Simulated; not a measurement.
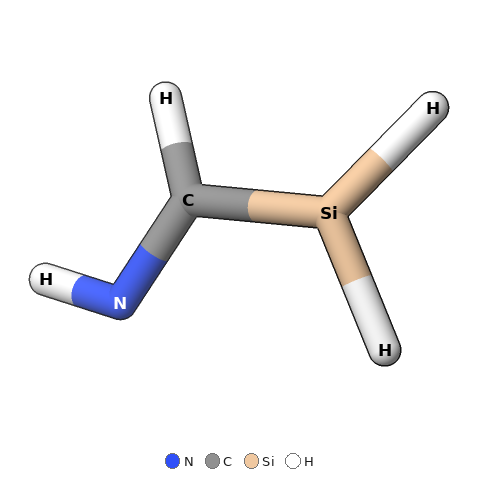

State: neutral, doublet. The computed structure is the end point of a PBE-D4/def2-SVP optimisation. No frequency run is at hand to confirm it as a minimum. Properties computed with UKS PBE-D4/def2-SVP.

What does the calculation give?

The species is CH₄NSi.
- dipole moment: 1.59 D
- ⟨S²⟩ of the determinant: 0.756
- dispersion correction: −11.3 kJ/mol

The run behind this (7 atoms in its input) took 41 s on 2 threads of Arm Neoverse N1. The host was shared, so the time is rough. The program was a development build.
